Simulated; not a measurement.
Si62Sn (cell charge −1, with a compensating background) (cell with a defect)

Input file:

```
crystal:
  lattice:
    - [10.86, 0.0, 0.0]
    - [0.0, 10.86, 0.0]
    - [0.0, 0.0, 10.86]
  atoms:
    - { symbol: Si, position: [0.5, 0.0, 0.0] }
    - { symbol: Si, position: [0.625, 0.125, 0.125] }
    - { symbol: Si, position: [0.75, 0.25, 0.0] }
    - { symbol: Sn, position: [1.0, 0.25, 0.25], spin: 1.0 }
    - { symbol: Si, position: [0.75, 0.0, 0.25] }
    - { symbol: Si, position: [0.875, 0.125, 0.375] }
    - { symbol: Si, position: [0.0, 0.0, 0.0] }
    - { symbol: Si, position: [0.125, 0.125, 0.125] }
    - { symbol: Si, position: [0.25, 0.25, 0.0] }
    - { symbol: Si, position: [0.375, 0.375, 0.125] }
    - { symbol: Si, position: [0.5, 0.5, 0.0] }
    - { symbol: Si, position: [0.625, 0.625, 0.125] }
    - { symbol: Si, position: [0.75, 0.75, 0.0] }
    - { symbol: Si, position: [0.875, 0.875, 0.125] }
    - { symbol: Si, position: [0.25, 0.0, 0.25] }
    - { symbol: Si, position: [0.375, 0.125, 0.375] }
    - { symbol: Si, position: [0.5, 0.25, 0.25] }
    - { symbol: Si, position: [0.625, 0.375, 0.375] }
    - { symbol: Si, position: [0.75, 0.5, 0.25] }
    - { symbol: Si, position: [0.875, 0.625, 0.375] }
    - { symbol: Si, position: [0.5, 0.0, 0.5] }
    - { symbol: Si, position: [0.625, 0.125, 0.625] }
    - { symbol: Si, position: [0.75, 0.25, 0.5] }
    - { symbol: Si, position: [0.875, 0.375, 0.625] }
    - { symbol: Si, position: [0.75, 0.0, 0.75] }
    - { symbol: Si, position: [0.875, 0.125, 0.875] }
    - { symbol: Si, position: [0.0, 0.5, 0.0] }
    - { symbol: Si, position: [0.125, 0.625, 0.125] }
    - { symbol: Si, position: [0.25, 0.75, 0.0] }
    - { symbol: Si, position: [0.375, 0.875, 0.125] }
    - { symbol: Si, position: [0.125, 0.375, 0.375] }
    - { symbol: Si, position: [0.25, 0.5, 0.25] }
    - { symbol: Si, position: [0.375, 0.625, 0.375] }
    - { symbol: Si, position: [0.5, 0.75, 0.25] }
    - { symbol: Si, position: [0.625, 0.875, 0.375] }
    - { symbol: Si, position: [0.0, 0.0, 0.5] }
    - { symbol: Si, position: [0.125, 0.125, 0.625] }
    - { symbol: Si, position: [0.25, 0.25, 0.5] }
    - { symbol: Si, position: [0.375, 0.375, 0.625] }
    - { symbol: Si, position: [0.5, 0.5, 0.5] }
    - { symbol: Si, position: [0.625, 0.625, 0.625] }
    - { symbol: Si, position: [0.75, 0.75, 0.5] }
    - { symbol: Si, position: [0.875, 0.875, 0.625] }
    - { symbol: Si, position: [0.25, 0.0, 0.75] }
    - { symbol: Si, position: [0.375, 0.125, 0.875] }
    - { symbol: Si, position: [0.5, 0.25, 0.75] }
    - { symbol: Si, position: [0.625, 0.375, 0.875] }
    - { symbol: Si, position: [0.75, 0.5, 0.75] }
    - { symbol: Si, position: [0.875, 0.625, 0.875] }
    - { symbol: Si, position: [0.0, 0.75, 0.25] }
    - { symbol: Si, position: [0.125, 0.875, 0.375] }
    - { symbol: Si, position: [0.0, 0.5, 0.5] }
    - { symbol: Si, position: [0.125, 0.625, 0.625] }
    - { symbol: Si, position: [0.25, 0.75, 0.5] }
    - { symbol: Si, position: [0.375, 0.875, 0.625] }
    - { symbol: Si, position: [0.0, 0.25, 0.75] }
    - { symbol: Si, position: [0.125, 0.375, 0.875] }
    - { symbol: Si, position: [0.25, 0.5, 0.75] }
    - { symbol: Si, position: [0.375, 0.625, 0.875] }
    - { symbol: Si, position: [0.5, 0.75, 0.75] }
    - { symbol: Si, position: [0.625, 0.875, 0.875] }
    - { symbol: Si, position: [0.0, 0.75, 0.75] }
    - { symbol: Si, position: [0.125, 0.875, 0.875] }
magnetization:
  spin_polarized: true
total_charge: -1
basis:
  ecutwfc: 420.0
kpoints:
  mp_grid: { grid: [1, 1, 1] }
hamiltonian:
  xc: pbe
  pseudopotentials: { kind: paw, paw: { folder: soft_1 } }
scf:
  occupations: { method: fermi_dirac, width: 0.05 }
  lower_state_search: "off"
relax:
  f_tol: 0.03
  max_steps: 60
  adjacent_minimum: "off"
output:
  write_density: true
  write_potential: true
  elf: true
  volumetric_format: npy
```

Launched as:

```sh
dft run input.yaml --threads 4 --pin off --max-ram 10240MiB --backend cpu --events-out ev --progress --plain --runs-dir out
```

The fields are those of the run's last geometry, not of the input's.

The SCF solution may not be the lowest one; PAW files of the earlier set (soft_1); the program warned that a starting moment wasn't kept; spin-polarised, but the moments vanished.

All numbers below come from DFT PBE, scalar-relativistic, plane waves, PAW.

The density is the valence pseudo-density of a PAW calculation; it isn't the true density close to the nuclei.

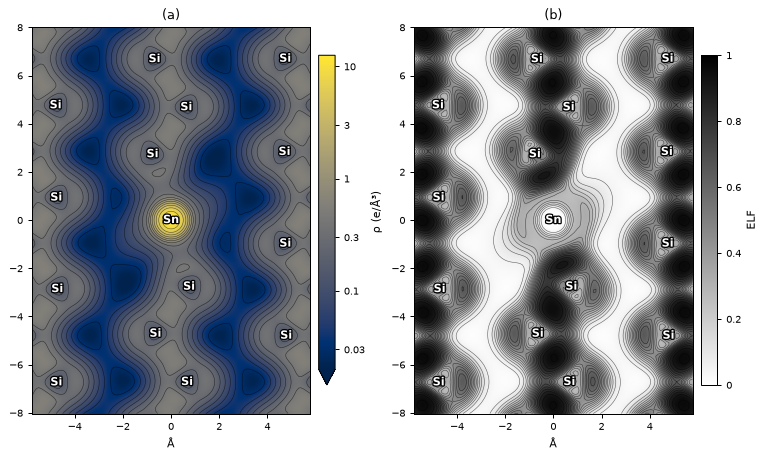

Figure 1. (a) valence electron density; (b) ELF on the (110) plane of the calculation cell.

> What does the map show?

The plane passes through Sn and Si nuclei. Si–Sn (2.85 Å): the density is about 0.31 e/Å³ at the midpoint; the ELF peaks at about 0.90 in the valence shell of Si, 1.0 Å from its nucleus, and is about 0.70 at the midpoint. Si–Si (2.39 Å): the density is about 0.54 e/Å³ at the midpoint; the ELF peaks at about 0.95 between the atoms. Between the atoms the lowest density in this plane is 0.02 e/Å³.

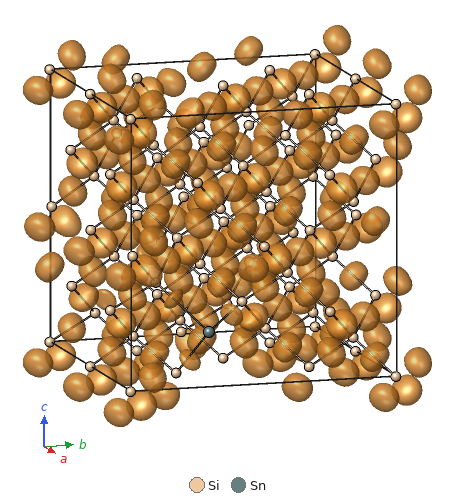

Figure 2. Isosurface of the ELF at 0.85 (orange), seen slightly off an axis. Core shells and regions of very low density are left out. Sticks mark near contacts.

> Where are the electrons localised?

The ELF exceeds this value in 121 regions between bonded Si–Si atoms and six lobes of the valence shell of Si pointing towards Sn (polar bonds), counted in one cell of 63 atoms. Any copies at cell faces, edges or corners count once. Profiles from the grid: Si–Si (2.34 Å): the ELF peaks at about 0.95 between the atoms.

Run time: the PBE relaxation behind this (63 atoms in its input) took 1.8 min of wall time on 4 threads of Arm Neoverse V2, with a peak memory of 1.7 GiB. The host was shared with other jobs. The program was a development build.
